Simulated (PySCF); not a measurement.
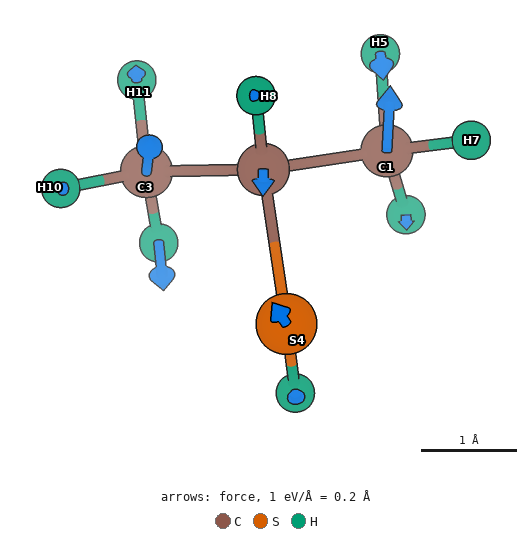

Starting geometry of C₃H₈S with the computed forces as blue arrows. The picture is a ball-and-stick view, seen at a tilt.

The start comes from MMFF94s. Its atoms were then displaced at random by about 0.03 Å.

These are results of PySCF 2.14.0, density-fitted response routines, PBE0-D3(BJ)/def2-SVP geometry optimisation, gas phase, not measurements. 

What follows when this structure is relaxed?

It isn't relaxed: the largest force vector, on a C atom, is 5.00 eV/Å. The final displacements follow the starting forces only in part (cosine between the two patterns 0.62). The atom that moves furthest after the best rigid fit is a C atom (0.11 Å). By element the largest moves are C 0.11 Å, S 0.09 Å, H 0.06 Å. Near-neighbour distances that change, for instance: C–H 1.015 → 1.102 Å, C–H 1.186 → 1.102 Å, C–S 1.894 → 1.832 Å, C–C 1.566 → 1.520 Å. Bond angles that change, for instance: H–C–H 99.1° → 107.5°, C–C–S 103.7° → 111.9°, H–C–H 113.2° → 107.6°. The energy falls by 12.3 kcal/mol in 7 geometry steps.

Run time: the PBE0-D3(BJ)/def2-SVP geometry optimisation behind this (12 atoms in its input) needed 20 s of wall time on one thread of Arm Neoverse V2, with a peak memory of 0.4 GiB. The host was shared with other jobs.
